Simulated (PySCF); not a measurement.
# CH₆FNSi: NMR shifts at several levels of theory

How much do the NMR shifts of CH₆FNSi (`CN[SiH2]F`) depend on the level of theory, and what does each level cost?

Programs: PySCF 2.14.0, with density-fitted response routines of our own. Each step states its level of theory. These are calculated values for one molecule in the gas phase, unless marked as measured. Atoms are numbered from 0 throughout.

## Step 1: The starting structure

10 atoms, charge 0, multiplicity 1; geometry from: GFN2-xTB. The atoms were then displaced at random by about 0.01 Å, so the start is not that level's minimum.

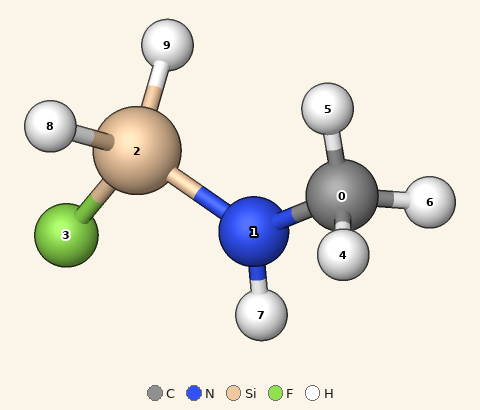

The starting geometry (carbon grey, nitrogen blue, silicon light orange, fluorine green, hydrogen white), atoms numbered; sticks join atoms by distance.

## Step 2: Relaxing the molecule at PBE0-D3(BJ)/def2-SVP

The job: settings as JSON, then the geometry in Å.

```
{"job": {"xc": "PBE0", "basis": "def2-SVP", "d3": "d3bj", "grid": 1, "shake": 0.01, "kind": "geom"}, "charge": 0, "multiplicity": 1}
C     -1.405790    -0.177240    -0.006960
N     -0.147960     0.365840    -0.401100
Si     1.355460    -0.086410     0.218240
F      2.429050     0.858540    -0.590460
H     -2.057420     0.615590     0.430770
H     -1.287790    -0.940810     0.715540
H     -1.950930    -0.568110    -0.871030
H     -0.186480     1.117240    -1.083460
H      1.561340     0.254880     1.654390
H      1.740950    -1.460430    -0.086990
```

Command:

```bash
$ OMP_NUM_THREADS=1 python probes_run.py task.json out
```

The driver reads the jobs from task.json and runs them one after another.

The log of the run:

```text
step   0  E = -485.29739494  max force = 0.035959
step   1  E = -485.30079589  max force = 0.008391
step   2  E = -485.30135336  max force = 0.001753
step   3  E = -485.30144799  max force = 0.000822
step   4  E = -485.30148557  max force = 0.000568
step   5  E = -485.30185691  max force = 0.004871
step   6  E = -485.30107365  max force = 0.018308
step   7  E = -485.30249271  max force = 0.010049
step   8  E = -485.30288658  max force = 0.008010
step   9  E = -485.30469120  max force = 0.002420
step  10  E = -485.30540107  max force = 0.004275
step  11  E = -485.30616696  max force = 0.004007
step  12  E = -485.30693300  max force = 0.003767
step  13  E = -485.30716589  max force = 0.002304
step  14  E = -485.30734731  max force = 0.003778
step  15  E = -485.30758371  max force = 0.003051
step  16  E = -485.30818446  max force = 0.003076
step  17  E = -485.30841747  max force = 0.003318
step  18  E = -485.30853859  max force = 0.001644
step  19  E = -485.30856722  max force = 0.001263
step  20  E = -485.30858530  max force = 0.000754
step  21  E = -485.30861091  max force = 0.000596
step  22  E = -485.30862304  max force = 0.000441
optimisation converged
```

It took 56 s on 1 thread of Arm Neoverse V2, shared host; peak memory 0.38 GiB.

Step by step: (the energy doesn't fall at every step)

```tsv
step	energy from step 0 (eV)	largest force component (eV/Å)
0	0.0000	1.8491
1	-0.0925	0.4315
2	-0.1077	0.0901
3	-0.1103	0.0423
4	-0.1113	0.0292
5	-0.1214	0.2505
6	-0.1001	0.9414
7	-0.1387	0.5167
8	-0.1494	0.4119
9	-0.1985	0.1244
10	-0.2179	0.2198
11	-0.2387	0.2060
12	-0.2595	0.1937
13	-0.2659	0.1185
14	-0.2708	0.1943
15	-0.2773	0.1569
16	-0.2936	0.1582
17	-0.2999	0.1706
18	-0.3032	0.0845
19	-0.3040	0.0649
20	-0.3045	0.0388
21	-0.3052	0.0306
22	-0.3055	0.0227
```

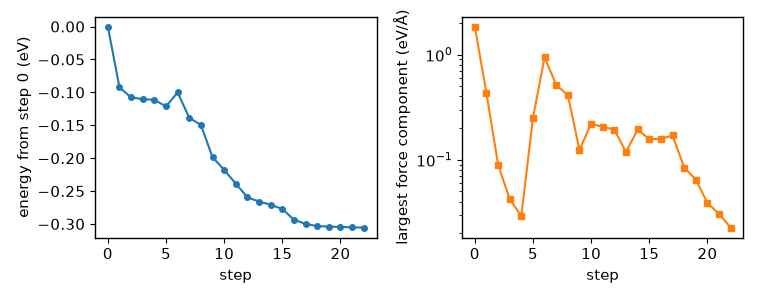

Energy and largest force along the relaxation.

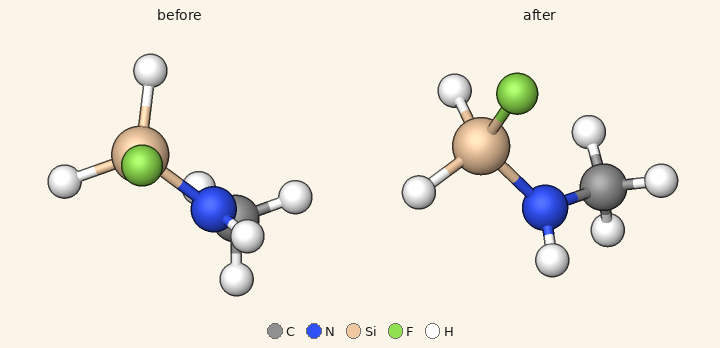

Before and after, at one scale.

Close pairs (by a distance rule), those that changed most:

```tsv
bond	before (Å)	after (Å)	change (Å)
C0–H5	1.058	1.101	+0.043
Si2–H9	1.459	1.486	+0.027
C0–N1	1.426	1.445	+0.019
N1–Si2	1.688	1.707	+0.019
C0–H4	1.116	1.105	-0.011
Si2–F3	1.643	1.632	-0.011
C0–H6	1.094	1.103	+0.009
Si2–H8	1.490	1.487	-0.004
```

The final coordinates are the input of the step that follows.

```tsv
at the end point	value
point group (found at 0.08 Å tolerance)	C1
rotational constants (GHz, main isotopes)	12.862, 3.340, 2.985
dipole moment (D)	2.21
```

## Step 3: Shielding tensors: PBE0/6-31G*

The job: settings as JSON, then the geometry in Å.

```
{"job": {"kind": "nmr", "xc": "PBE0", "basis": "6-31G*", "pop": true}, "charge": 0, "multiplicity": 1}
C     -1.405749     0.210899     0.149006
N     -0.198694    -0.091685    -0.585193
Si     1.356056    -0.290312     0.090025
F      2.098077     1.110037     0.481652
H     -1.686176     1.279143     0.109504
H     -1.269690    -0.048844     1.210329
H     -2.263110    -0.377497    -0.218852
H     -0.273308     0.047076    -1.586915
H      1.227312    -1.039937     1.367551
H      2.217654    -0.950089    -0.925815
```

Level: GIAO PBE0/6-31G* NMR shielding, non-relativistic, gas phase.

The log of the run:

```text
coarse grid: 8584 points
cycle   1  E = -485.4774019857  dE =  1.706e-01  |g| = 6.117e-01  |ddm| = 2.647e+00
cycle   2  E = -485.4036993988  dE =  7.370e-02  |g| = 9.069e-01  |ddm| = 1.142e+00
cycle   3  E = -485.5459888543  dE = -1.423e-01  |g| = 4.480e-02  |ddm| = 6.969e-01
cycle   4  E = -485.5462204379  dE = -2.316e-04  |g| = 2.957e-02  |ddm| = 5.490e-02
cycle   5  E = -485.5464063011  dE = -1.859e-04  |g| = 5.403e-03  |ddm| = 2.622e-02
cycle   6  E = -485.5464124710  dE = -6.170e-06  |g| = 1.574e-03  |ddm| = 5.167e-03
final grid: 77968 points
cycle   7  E = -485.5179804516  dE = -8.462e-06  |g| = 6.027e-03  |ddm| = 1.078e-02
cycle   8  E = -485.5179716207  dE =  8.831e-06  |g| = 8.786e-03  |ddm| = 1.166e-02
cycle   9  E = -485.5179889704  dE = -1.735e-05  |g| = 5.048e-04  |ddm| = 6.851e-03
cycle  10  E = -485.5179890223  dE = -5.190e-08  |g| = 1.297e-04  |ddm| = 4.240e-04
cycle  11  E = -485.5179890254  dE = -3.148e-09  |g| = 3.698e-05  |ddm| = 1.135e-04
cycle  12  E = -485.5179890256  dE = -2.087e-10  |g| = 1.656e-05  |ddm| = 3.425e-05
converged SCF energy = -485.5179890256

GIAO shielding tensors (ppm)
atom      isotropic    diamagn.    paramagn.     s11        s22        s33       span
  0 C      163.008     243.955     -80.947    141.925    153.404    193.695     51.769
  1 N      223.900     319.416     -95.516    189.702    228.075    253.923     64.221
  2 Si     419.764     879.273    -459.509    397.675    428.534    433.083     35.408
  3 F      331.076     469.167    -138.092    257.216    348.481    387.530    130.314
  4 H       29.212      28.568       0.644     24.340     27.519     35.779     11.439
  5 H       29.357      29.417      -0.060     25.637     28.197     34.238      8.601
  6 H       29.356      28.434       0.922     24.622     27.517     35.929     11.306
  7 H       31.110      30.173       0.936     23.223     29.769     40.338     17.115
  8 H       26.906      29.717      -2.811     23.434     25.530     31.756      8.322
  9 H       26.973      28.944      -1.972     23.181     25.217     32.521      9.340
```

Run time: 4.8 s. Hardware: 1 thread of Arm Neoverse V2, shared host; peak memory 0.41 GiB.

The references, computed at this level on geometries of the same kind, shield at (ppm): 1H TMS 31.96, 13C TMS 194.1, 29Si TMS 418.1, 19F CFCl3 198.9, 15N NH3 259.4. Their shielding less the atom's gives the shift. The references are single molecules in the gas phase, so shifts against H2O, NH3, PH3, H3PO4 or CFCl3 are not on the usual liquid scales and can be off by tens of ppm. Atoms listed in one row are averaged.

```tsv
atoms	environment	σ (ppm)	δ (ppm)
C0	methyl carbon bonded to N	163.0	31.1
H8, H9	hydrogen on a silicon bonded to F, N	26.94	5.02
H4, H5, H6	hydrogen on a methyl carbon bonded to N	29.31	2.65
H7	hydrogen on a nitrogen bonded to C, Si	31.11	0.85
N1	nitrogen bonded to C, Si, H	223.9	35.5
Si2	silicon bonded to F, N, 2 H	419.8	-1.7
F3	fluorine bonded to Si	331.1	-132.2
```

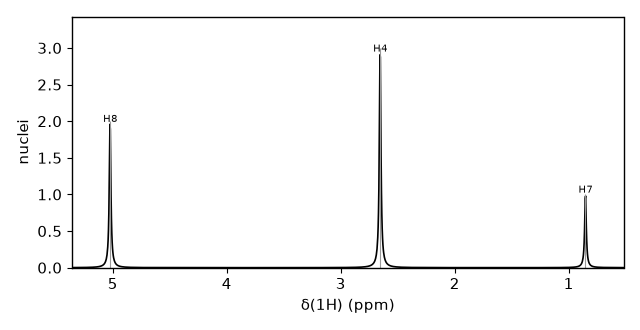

1H lines at the computed shifts, without couplings. Lines are broadened to a width of 0.02 ppm (Lorentzian).

The run also stored atomic charges by several schemes (e):

```tsv
atoms	Mulliken	IAO	Hirshfeld	ESP fit
C0	-0.36	-0.29	-0.04	-0.11
N1	-0.72	-0.67	-0.24	-0.62
Si2	0.81	1.12	0.40	0.54
F3	-0.41	-0.54	-0.22	-0.26
```

ESP fit charges:

```tsv
atom	value (e)
C0	-0.11
N1	-0.62
Si2	0.54
F3	-0.26
H4	0.09
H5	0.11
H6	0.06
H7	0.36
H8	-0.07
H9	-0.10
```

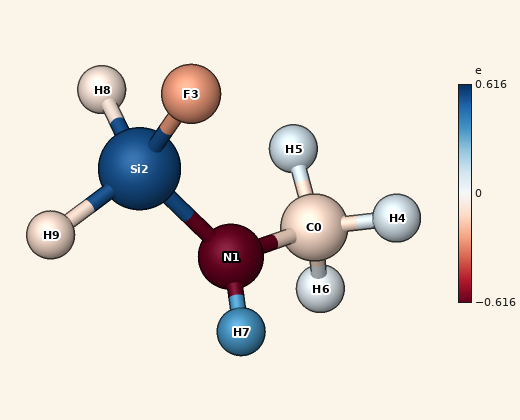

ESP fit charges, as colours on the atoms.

Mayer bond orders: C0–N1 0.96, N1–Si2 1.11, Si2–F3 0.95.

## Step 4: Nuclear shieldings: PBE0/6-311+G(2d,p)

The job, as its differences from that of step 3:

```diff
@@ -1,2 +1,2 @@
-{"job": {"kind": "nmr", "xc": "PBE0", "basis": "6-31G*", "pop": true}, "charge": 0, "multiplicity": 1}
+{"job": {"kind": "nmr", "xc": "PBE0", "basis": "6-311+G(2d,p)", "pop": true}, "charge": 0, "multiplicity": 1}
 C     -1.405749     0.210899     0.149006
```

With the program's defaults for keys left out, this is: GIAO PBE0/6-311+G(2d,p) NMR shielding, non-relativistic, gas phase.

The log of the run:

```text
coarse grid: 8584 points
cycle   1  E = -485.5552717427  dE =  1.512e-01  |g| = 6.188e-01  |ddm| = 2.306e+00
cycle   2  E = -485.4696561643  dE =  8.562e-02  |g| = 9.700e-01  |ddm| = 8.281e-01
cycle   3  E = -485.6200960321  dE = -1.504e-01  |g| = 5.655e-02  |ddm| = 5.029e-01
cycle   4  E = -485.6204039585  dE = -3.079e-04  |g| = 3.455e-02  |ddm| = 5.201e-02
cycle   5  E = -485.6206265002  dE = -2.225e-04  |g| = 8.442e-03  |ddm| = 2.504e-02
cycle   6  E = -485.6206403291  dE = -1.383e-05  |g| = 1.947e-03  |ddm| = 5.865e-03
cycle   7  E = -485.6206411150  dE = -7.858e-07  |g| = 3.583e-04  |ddm| = 1.234e-03
final grid: 77968 points
cycle   8  E = -485.6228113465  dE = -2.845e-05  |g| = 6.181e-03  |ddm| = 2.054e-02
cycle   9  E = -485.6228054191  dE =  5.927e-06  |g| = 8.061e-03  |ddm| = 8.563e-03
cycle  10  E = -485.6228194806  dE = -1.406e-05  |g| = 7.196e-04  |ddm| = 5.063e-03
cycle  11  E = -485.6228195795  dE = -9.884e-08  |g| = 2.067e-04  |ddm| = 4.943e-04
cycle  12  E = -485.6228195880  dE = -8.482e-09  |g| = 4.442e-05  |ddm| = 1.248e-04
cycle  13  E = -485.6228195882  dE = -2.249e-10  |g| = 2.553e-05  |ddm| = 3.394e-05
converged SCF energy = -485.6228195882

GIAO shielding tensors (ppm)
atom      isotropic    diamagn.    paramagn.     s11        s22        s33       span
  0 C      155.247     244.779     -89.532    133.151    144.183    188.406     55.255
  1 N      213.856     318.425    -104.569    173.721    221.112    246.736     73.014
  2 Si     366.666     875.121    -508.455    337.483    374.871    387.645     50.162
  3 F      327.179     467.168    -139.989    258.942    338.619    383.975    125.033
  4 H       28.624      29.768      -1.144     23.745     26.730     35.396     11.652
  5 H       28.852      30.157      -1.305     25.350     27.571     33.634      8.284
  6 H       28.776      29.767      -0.990     24.096     26.839     35.394     11.298
  7 H       30.276      32.285      -2.009     23.017     29.368     38.443     15.427
  8 H       26.476      28.354      -1.879     23.290     25.229     30.908      7.618
  9 H       26.546      27.814      -1.268     23.019     24.939     31.680      8.662
```

It took 11 s on 1 thread of Arm Neoverse V2, shared host; peak memory 0.65 GiB.

This run: δ C0 31.2, N1 48.0, Si2 -22.2, F3 -152.4, H8 5.00, H4 2.76 ppm (means over like atoms).

## Step 5: NMR shieldings: PBE0/def2-SVP

The job, as its differences from that of step 4:

```diff
@@ -1,2 +1,2 @@
-{"job": {"kind": "nmr", "xc": "PBE0", "basis": "6-311+G(2d,p)", "pop": true}, "charge": 0, "multiplicity": 1}
+{"job": {"kind": "nmr", "xc": "PBE0", "basis": "def2-SVP", "pop": true}, "charge": 0, "multiplicity": 1}
 C     -1.405749     0.210899     0.149006
```

With the program's defaults for keys left out, this is: GIAO PBE0/def2-SVP NMR shielding, non-relativistic, gas phase.

The log of the run:

```text
coarse grid: 8584 points
cycle   1  E = -485.1804788528  dE =  1.456e-01  |g| = 5.970e-01  |ddm| = 2.913e+00
cycle   2  E = -485.1111046931  dE =  6.937e-02  |g| = 8.821e-01  |ddm| = 1.179e+00
cycle   3  E = -485.2460161190  dE = -1.349e-01  |g| = 4.314e-02  |ddm| = 7.151e-01
cycle   4  E = -485.2462230878  dE = -2.070e-04  |g| = 2.876e-02  |ddm| = 5.363e-02
cycle   5  E = -485.2463963475  dE = -1.733e-04  |g| = 5.041e-03  |ddm| = 2.594e-02
cycle   6  E = -485.2464018616  dE = -5.514e-06  |g| = 1.351e-03  |ddm| = 5.019e-03
final grid: 77968 points
cycle   7  E = -485.3031561948  dE = -8.950e-06  |g| = 5.380e-03  |ddm| = 1.205e-02
cycle   8  E = -485.3031495209  dE =  6.674e-06  |g| = 7.680e-03  |ddm| = 1.057e-02
cycle   9  E = -485.3031629588  dE = -1.344e-05  |g| = 4.813e-04  |ddm| = 6.286e-03
cycle  10  E = -485.3031630060  dE = -4.726e-08  |g| = 1.157e-04  |ddm| = 4.217e-04
cycle  11  E = -485.3031630086  dE = -2.551e-09  |g| = 3.267e-05  |ddm| = 1.062e-04
cycle  12  E = -485.3031630087  dE = -1.653e-10  |g| = 1.337e-05  |ddm| = 3.287e-05
converged SCF energy = -485.3031630087

GIAO shielding tensors (ppm)
atom      isotropic    diamagn.    paramagn.     s11        s22        s33       span
  0 C      163.810     242.212     -78.402    143.320    153.738    194.372     51.052
  1 N      227.919     315.806     -87.888    195.754    229.960    258.043     62.289
  2 Si     433.859     880.132    -446.273    409.572    443.959    448.046     38.474
  3 F      333.917     468.135    -134.218    267.687    347.602    386.462    118.775
  4 H       28.701      28.830      -0.130     23.754     26.812     35.536     11.783
  5 H       28.943      30.118      -1.175     25.281     27.589     33.960      8.679
  6 H       28.825      28.321       0.504     24.052     26.820     35.602     11.549
  7 H       30.461      31.620      -1.158     22.295     29.164     39.925     17.629
  8 H       26.673      30.068      -3.395     23.204     25.370     31.446      8.243
  9 H       26.719      29.153      -2.434     23.028     24.998     32.133      9.105
```

Wall time 5.5 s (1 thread of Arm Neoverse V2, shared host); peak memory 0.46 GiB.

In short: δ C0 29.9, N1 41.9, Si2 -26.7, F3 -119.3, H8 4.65, H4 2.52 ppm (means over like atoms).

## Step 6: NMR shieldings: PBE0/def2-TZVP

The job, as its differences from that of step 5:

```diff
@@ -1,2 +1,2 @@
-{"job": {"kind": "nmr", "xc": "PBE0", "basis": "def2-SVP", "pop": true}, "charge": 0, "multiplicity": 1}
+{"job": {"kind": "nmr", "xc": "PBE0", "basis": "def2-TZVP", "pop": true}, "charge": 0, "multiplicity": 1}
 C     -1.405749     0.210899     0.149006
```

Method: GIAO PBE0/def2-TZVP NMR shielding, non-relativistic, gas phase.

The log of the run:

```text
coarse grid: 8584 points
cycle   1  E = -485.5837931086  dE =  1.474e-01  |g| = 6.174e-01  |ddm| = 2.207e+00
cycle   2  E = -485.5012704102  dE =  8.252e-02  |g| = 9.639e-01  |ddm| = 8.282e-01
cycle   3  E = -485.6491367507  dE = -1.479e-01  |g| = 5.129e-02  |ddm| = 5.147e-01
cycle   4  E = -485.6493910419  dE = -2.543e-04  |g| = 3.350e-02  |ddm| = 4.368e-02
cycle   5  E = -485.6496014362  dE = -2.104e-04  |g| = 7.702e-03  |ddm| = 2.182e-02
cycle   6  E = -485.6496131980  dE = -1.176e-05  |g| = 1.823e-03  |ddm| = 4.766e-03
cycle   7  E = -485.6496138774  dE = -6.794e-07  |g| = 3.548e-04  |ddm| = 1.036e-03
final grid: 77968 points
cycle   8  E = -485.6458214854  dE = -3.288e-05  |g| = 6.436e-03  |ddm| = 2.266e-02
cycle   9  E = -485.6458149645  dE =  6.521e-06  |g| = 8.423e-03  |ddm| = 8.296e-03
cycle  10  E = -485.6458301726  dE = -1.521e-05  |g| = 7.019e-04  |ddm| = 4.940e-03
cycle  11  E = -485.6458302652  dE = -9.262e-08  |g| = 2.252e-04  |ddm| = 4.550e-04
cycle  12  E = -485.6458302752  dE = -1.004e-08  |g| = 4.594e-05  |ddm| = 1.197e-04
cycle  13  E = -485.6458302755  dE = -2.410e-10  |g| = 2.577e-05  |ddm| = 3.246e-05
converged SCF energy = -485.6458302755

GIAO shielding tensors (ppm)
atom      isotropic    diamagn.    paramagn.     s11        s22        s33       span
  0 C      154.561     242.651     -88.090    132.040    143.948    187.696     55.656
  1 N      215.383     311.251     -95.869    175.206    220.701    250.241     75.036
  2 Si     356.843     877.118    -520.275    326.692    366.055    377.781     51.089
  3 F      321.132     468.142    -147.010    248.911    332.177    382.307    133.396
  4 H       28.646      28.908      -0.262     23.835     26.796     35.307     11.472
  5 H       28.851      29.761      -0.909     25.480     27.503     33.572      8.092
  6 H       28.744      28.526       0.218     24.076     26.823     35.333     11.257
  7 H       30.266      30.650      -0.384     23.045     29.254     38.501     15.456
  8 H       26.471      29.605      -3.134     23.338     25.257     30.817      7.479
  9 H       26.523      28.776      -2.254     23.052     24.968     31.548      8.496
```

Run time: 13 s. Hardware: 1 thread of Arm Neoverse V2, shared host; peak memory 0.75 GiB.

Key values: δ C0 32.1, N1 50.5, Si2 -25.3, F3 -142.3, H8 4.98, H4 2.73 ppm (means over like atoms).

## Step 7: NMR shieldings: PBE0/cc-pVDZ

The job, as its differences from that of step 6:

```diff
@@ -1,2 +1,2 @@
-{"job": {"kind": "nmr", "xc": "PBE0", "basis": "def2-TZVP", "pop": true}, "charge": 0, "multiplicity": 1}
+{"job": {"kind": "nmr", "xc": "PBE0", "basis": "cc-pVDZ", "pop": true}, "charge": 0, "multiplicity": 1}
 C     -1.405749     0.210899     0.149006
```

With the program's defaults for keys left out, this is: GIAO PBE0/cc-pVDZ NMR shielding, non-relativistic, gas phase.

The log of the run:

```text
coarse grid: 8584 points
cycle   1  E = -485.4644644778  dE =  2.097e-01  |g| = 6.064e-01  |ddm| = 5.318e+00
cycle   2  E = -485.3890964752  dE =  7.537e-02  |g| = 9.088e-01  |ddm| = 2.078e+00
cycle   3  E = -485.5321710496  dE = -1.431e-01  |g| = 4.596e-02  |ddm| = 1.168e+00
cycle   4  E = -485.5324140746  dE = -2.430e-04  |g| = 3.042e-02  |ddm| = 9.950e-02
cycle   5  E = -485.5326075041  dE = -1.934e-04  |g| = 5.251e-03  |ddm| = 4.546e-02
cycle   6  E = -485.5326135576  dE = -6.053e-06  |g| = 1.496e-03  |ddm| = 8.752e-03
final grid: 77968 points
cycle   7  E = -485.5407844548  dE = -8.427e-06  |g| = 5.741e-03  |ddm| = 3.078e-02
cycle   8  E = -485.5407766377  dE =  7.817e-06  |g| = 8.263e-03  |ddm| = 1.980e-02
cycle   9  E = -485.5407921798  dE = -1.554e-05  |g| = 5.554e-04  |ddm| = 1.152e-02
cycle  10  E = -485.5407922420  dE = -6.224e-08  |g| = 1.394e-04  |ddm| = 9.664e-04
cycle  11  E = -485.5407922457  dE = -3.647e-09  |g| = 3.827e-05  |ddm| = 2.318e-04
cycle  12  E = -485.5407922459  dE = -2.415e-10  |g| = 1.590e-05  |ddm| = 7.902e-05
converged SCF energy = -485.5407922459

GIAO shielding tensors (ppm)
atom      isotropic    diamagn.    paramagn.     s11        s22        s33       span
  0 C      165.243     243.346     -78.103    144.555    153.964    197.209     52.654
  1 N      226.999     309.639     -82.639    195.480    230.497    255.021     59.541
  2 Si     437.449     881.985    -444.536    413.309    449.374    449.665     36.355
  3 F      338.711     467.172    -128.460    273.732    347.817    394.585    120.853
  4 H       28.471      28.756      -0.285     23.483     26.577     35.354     11.870
  5 H       28.738      30.070      -1.332     25.079     27.414     33.722      8.643
  6 H       28.630      28.219       0.411     23.898     26.619     35.372     11.475
  7 H       30.361      31.154      -0.793     22.414     29.259     39.411     16.997
  8 H       26.664      30.305      -3.641     23.184     25.230     31.579      8.395
  9 H       26.721      29.483      -2.762     22.989     24.904     32.270      9.282
```

Run time: 5.8 s. Hardware: 1 thread of Arm Neoverse V2, shared host; peak memory 0.48 GiB.

This run: δ C0 31.5, N1 46.1, Si2 -18.8, F3 -137.8, H8 4.60, H4 2.68 ppm (means over like atoms).

## Step 8: Shielding tensors: PBE0/cc-pVTZ

The job, as its differences from that of step 7:

```diff
@@ -1,2 +1,2 @@
-{"job": {"kind": "nmr", "xc": "PBE0", "basis": "cc-pVDZ", "pop": true}, "charge": 0, "multiplicity": 1}
+{"job": {"kind": "nmr", "xc": "PBE0", "basis": "cc-pVTZ", "pop": true}, "charge": 0, "multiplicity": 1}
 C     -1.405749     0.210899     0.149006
```

Method: GIAO PBE0/cc-pVTZ NMR shielding, non-relativistic, gas phase.

The log of the run:

```text
coarse grid: 8584 points
cycle   1  E = -485.5681169357  dE =  1.525e-01  |g| = 6.208e-01  |ddm| = 5.717e+00
cycle   2  E = -485.4879140688  dE =  8.020e-02  |g| = 9.641e-01  |ddm| = 1.682e+00
cycle   3  E = -485.6340934798  dE = -1.462e-01  |g| = 4.907e-02  |ddm| = 9.738e-01
cycle   4  E = -485.6343274848  dE = -2.340e-04  |g| = 3.308e-02  |ddm| = 9.857e-02
cycle   5  E = -485.6345308780  dE = -2.034e-04  |g| = 7.237e-03  |ddm| = 4.610e-02
cycle   6  E = -485.6345412668  dE = -1.039e-05  |g| = 1.852e-03  |ddm| = 1.008e-02
cycle   7  E = -485.6345419603  dE = -6.936e-07  |g| = 3.562e-04  |ddm| = 2.923e-03
final grid: 77968 points
cycle   8  E = -485.6359515994  dE = -4.012e-05  |g| = 6.334e-03  |ddm| = 6.602e-02
cycle   9  E = -485.6359453562  dE =  6.243e-06  |g| = 8.198e-03  |ddm| = 2.103e-02
cycle  10  E = -485.6359602343  dE = -1.488e-05  |g| = 7.542e-04  |ddm| = 1.161e-02
cycle  11  E = -485.6359603400  dE = -1.058e-07  |g| = 2.412e-04  |ddm| = 1.182e-03
cycle  12  E = -485.6359603511  dE = -1.103e-08  |g| = 5.168e-05  |ddm| = 3.194e-04
cycle  13  E = -485.6359603514  dE = -3.195e-10  |g| = 2.629e-05  |ddm| = 7.371e-05
converged SCF energy = -485.6359603514

GIAO shielding tensors (ppm)
atom      isotropic    diamagn.    paramagn.     s11        s22        s33       span
  0 C      155.519     240.177     -84.659    133.632    144.555    188.369     54.737
  1 N      218.004     305.203     -87.198    181.510    223.234    249.269     67.759
  2 Si     373.836     885.176    -511.340    340.709    383.743    397.055     56.345
  3 F      326.584     466.415    -139.830    255.506    337.754    386.493    130.987
  4 H       28.442      28.960      -0.518     23.564     26.535     35.228     11.664
  5 H       28.639      29.712      -1.073     25.198     27.264     33.454      8.256
  6 H       28.558      28.628      -0.070     23.843     26.563     35.269     11.426
  7 H       29.999      30.350      -0.351     22.548     28.778     38.672     16.124
  8 H       26.457      30.085      -3.628     23.167     25.239     30.966      7.799
  9 H       26.529      29.066      -2.538     22.943     24.958     31.685      8.741
```

It took 17 s on 1 thread of Arm Neoverse V2, shared host; peak memory 0.9 GiB.

This run: δ C0 31.8, N1 48.8, Si2 -13.8, F3 -144.0, H8 4.80, H4 2.74 ppm (means over like atoms).

(Continued in part 2 of 2.)
